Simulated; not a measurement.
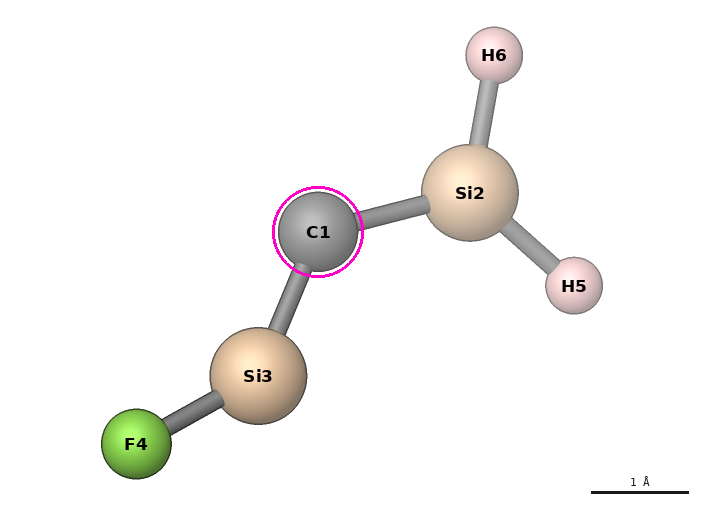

Orthographic view. Depth is shown by fading: the farther an atom, the more it takes the colour of the background. State: charge +1, singlet. The computed structure is the end point of a PBE0-D4/def2-TZVP optimisation. No frequency run is at hand to confirm it as a minimum.

Which atoms are bonded to the circled atom?

The circled atom is C1; it is bonded to Si2, Si3.

Which atom is nearest the viewer?

F4, 1.1 Å in front of the mean position.

Which two atoms are farthest apart in space?

F4 and H6, 5.78 Å.

Run time: the PBE0-D4/def2-TZVP run behind this (6 atoms in its input) took 25 s on 2 threads of Arm Neoverse V2. The host was shared with other jobs. The program was a development build.
